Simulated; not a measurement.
# Residual resistivity of random alloys in Li

Which partners scatter the electrons of Li most when mixed in at random, once Nordheim's factor x(1 − x) is divided out?

Set-up. Plane waves with PAW datasets at their recommended cutoffs (420 eV for most), Fermi-Dirac smearing; ballistic transmission by layer matching. A region of three lengths between perfect Li(100) leads has the given share of its sites taken by the solute at random, in a 2×2 lateral cell on the host's lattice, PBE. The area resistance is RA = A (h/2e²)(1/T − 1/N), with T the zone-mean transmission per spin and N the lead's channels, both averaged over a few energies near the Fermi level; for magnets each spin is taken apart, with h/e², and the two conduct in parallel. The slope against length is the resistivity.

The runs side by side:

| solute | fraction x | groups apart | slope (µΩ cm) | slope / x(1 − x) (µΩ cm) | scatter of fit (% of rise) |
| --- | --- | --- | --- | --- | --- |
| Mg | 0.25 | 1 | 18 | 96 | 0.4 |
| Ag | 0.25 | 10 | 24 | 126 | 14 |
| Ti | 0.5 | 3 | 157 | 628 | 0.7 |
| Nb | 0.5 | 4 | 180 | 722 | 2 |
| Ta | 0.75 | 4 | 177 | 943 | 5 |

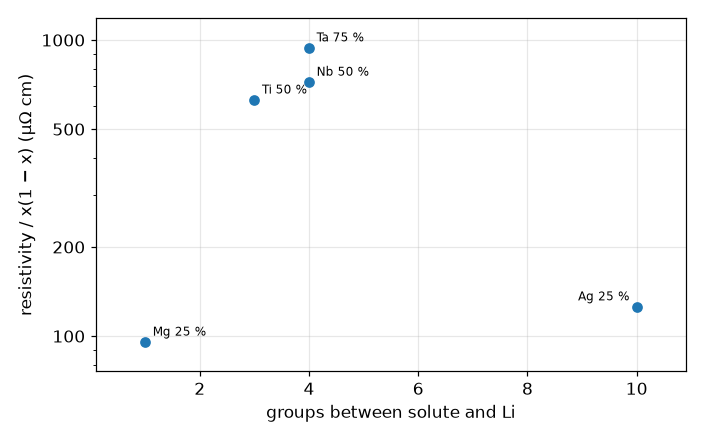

Nordheim coefficient against the distance in the periodic table.

By hand for Ta 75 %: 177 µΩ cm / (0.75 × 0.25) = 943 µΩ cm.

**Reading.** Divided by x(1 − x), the resistivity runs from 96 µΩ cm (Mg 25 %) to 943 (Ta 75 %). These 5 rows show no rise with the distance in group number from Li (correlation of its logarithm −0.20); fractions differ between them.

Caveats: Atoms sit on the host's lattice, so size misfit doesn't scatter, and one draw for each length in a small cell leaves scatter of tens of per cent. For weak scatterers the regions are short against the mean free path, and the slope runs some 5 to 20 % over the bulk value. Many of these pairs order or separate in practice. Rows Ti 50 % may be hypothetical phases, since the solute's own structure is another. Group numbers don't measure valence across the s, p and d blocks. At 100 µΩ cm and over the mean free path nears an atomic spacing, where such rules lose their ground. Spin-orbit coupling is left out, which matters for Ta.

Wall times in the study that this comes from, which may hold more runs than are used here (SCF and transmission, PBE, 56 to 88 atoms, k-mesh 3×3×1, cutoff 420 eV), on shared hosts:

| formula | hardware | runs | wall time |
| --- | --- | --- | --- |
| Li13Mg; Li8Mg; Li19Mg3 | 4 threads of Intel Xeon Platinum 8375C at 2.90GHz (Ice Lake) | 3 | 4 to 9.5 min each |
| Li13Ag; Li8Ag; Li19Ag3 | 4 threads of Intel Xeon 6975P-C (Granite Rapids) | 3 | 3.1 to 8.1 min each |
| Li6Ti; Li7Ti2; Li8Ti3 | 4 threads of Intel Xeon Platinum 8259CL at 2.50GHz (Skylake/Cascade Lake) | 3 | 5.4 to 16 min each |
| Li6Nb; Li7Nb2; Li8Nb3 | 4 threads of Arm Neoverse V1 | 3 | 8.6 to 21 min each |
| Li11Ta3; Li2Ta; Li13Ta9 | 4 threads of Arm Neoverse V2 | 3 | 6.2 to 17 min each |
